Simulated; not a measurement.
# Density of states of liquid Sn at 1673 K

Liquid Sn at 1673 K. The cell, 105 atoms, is a snapshot of molecular dynamics with a machine-learned potential. Calculated with the PBE functional (a plane-wave cutoff of 420 eV and the Γ point alone). The curves show what each shell contributes.

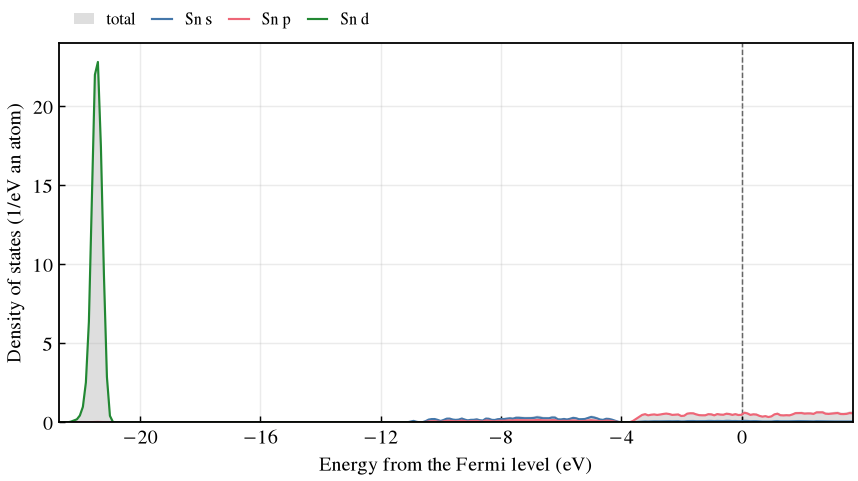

There is no gap: within half an eV of the Fermi level the cell has 0.61 states per eV and atom on average, mostly Sn p (about 85 %), then Sn s (15 %). From −22.2 to −21.0 eV lie the Sn d states, 10 electrons an atom. Spin–orbit coupling is left out. Another cell of the same composition would give a somewhat different curve.

The run (SCF and DOS, PBE, Sn, 105 atoms, k-mesh 1×1×1, cutoff 420 eV) took 1.8 min on 8 threads of Arm Neoverse V1, shared host.
